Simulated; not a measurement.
```xyz
7
charge 1, multiplicity 1
N    -0.5897   -1.7834   -0.2085
C    -0.0759   -0.6712    0.0589
Ge    0.6492    0.8973    0.4377
H    -0.6576   -2.5347    0.4813
H    -0.9702   -2.0024   -1.1317
H    -0.3018    1.9442    0.9672
H     2.1342    1.0068    0.1859
```

Describe the molecule in this file.

It has 7 atoms: 1 carbon, 4 hydrogen, 1 germanium and 1 nitrogen (CH4GeN(+)). The point group is C2v. Coordination: 1 N trigonal planar; 1 C linear; 1 Ge trigonal planar.

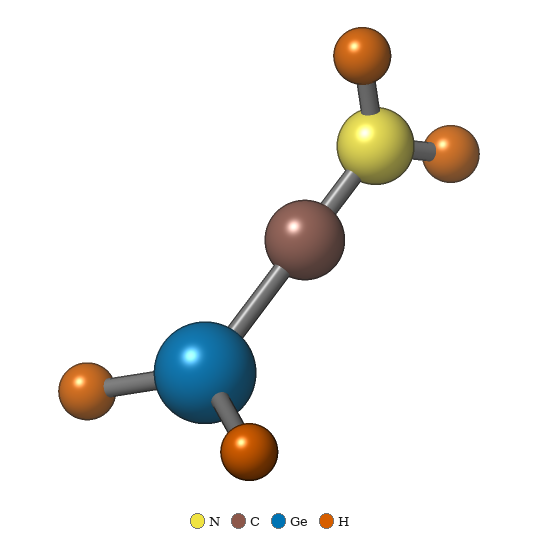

(Drawn from a calculation with the program.)

Timing: the CCSD(T)/def2-TZVPP run behind this (7 atoms in its input) took 32 s on 2 threads of Arm Neoverse V2. The host was shared, and the program was a development build.
